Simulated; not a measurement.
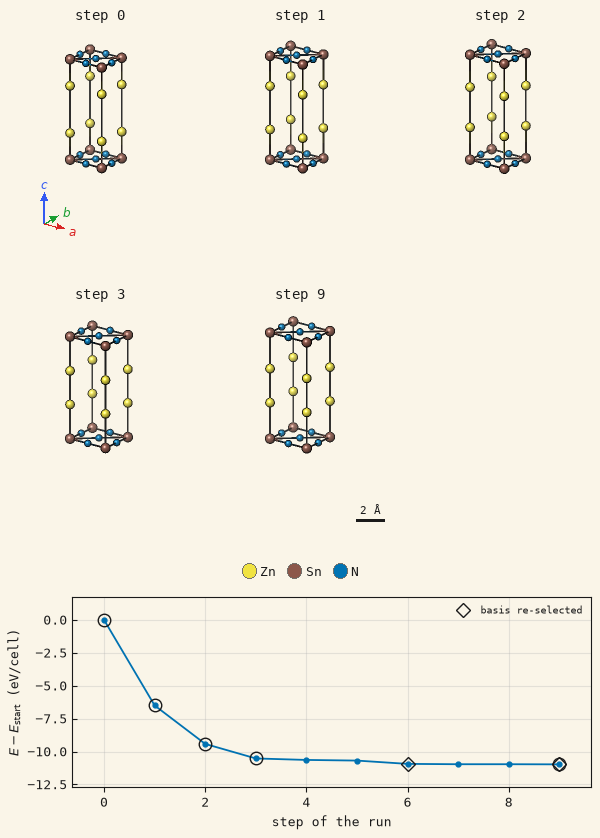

Frames of a relaxation of a crystal of Zn2SnN3 (a generated structure, set up in P6/mmm) (coarse preliminary run), marked on the history of the run. Style: ball-and-stick. Shown: the cell of the calculation, slightly off an axis.

Theory: DFT PBE, scalar-relativistic, plane waves, PAW. Settings: plane-wave cutoff 420 eV; k-point mesh 6 × 6 × 2; occupations gaussian; smearing width 0.1 eV; no spin polarisation; cell and atoms relaxed; force threshold 0.04 eV/Å; at most 70 steps.

Q: What happens along the run?

A: The largest moves relative to the cell, 0.59 Å, are those of Zn atoms. N and Sn stay in place. The volume changes by +41.8 %, with a = b 3.825 → 4.435 Å (+15.9 %), c 7.531 → 7.946 Å (+5.5 %). Near-neighbour distances that change, for instance: Sn–Zn 1.997 → 2.699 Å, N–Sn 1.913 → 2.217 Å, N–N 1.913 → 2.217 Å. Near contacts open: Sn–Zn (2.00 → 2.70 Å). The space group stays P6/mmm (No. 191). After 7 accepted moves (9 points after the start) the energy has fallen by 10.974 eV per cell of the calculation. The largest force component goes from 13 to 0.0016 eV/Å. Pressure: 72.47 GPa at the start and 0.09 GPa at the end. At 2 points the geometry stayed and the basis and grid were re-selected for the new cell (energy shift of 0.251 eV per cell of the calculation at most each time). Cost: 93 s on 1 thread of Intel(R) Xeon(R) Processor @ 2.50GHz (Skylake/Cascade Lake), with other jobs on the host, peak memory 0.44 GiB. Energy changes below include the shifts from bases selected anew. From step 0 to 1: Zn atoms move most (0.20 Å), volume +10.1 %, energy −6.502 eV per cell of the calculation. From step 1 to 2: Zn atoms move most (0.14 Å), volume +10.9 %, energy −2.921 eV per cell of the calculation. From step 2 to 3: Zn atoms move most (0.20 Å), volume +4.2 %, energy −1.103 eV per cell of the calculation. From step 3 to 9: Zn atoms move most (0.04 Å), volume +11.4 %, energy −0.448 eV per cell of the calculation.

Limits of the set-up: the k-point mesh may be coarse for a cell with partly filled bands; without a dispersion correction the spacing of layers or molecules that only dispersion holds together is unreliable.
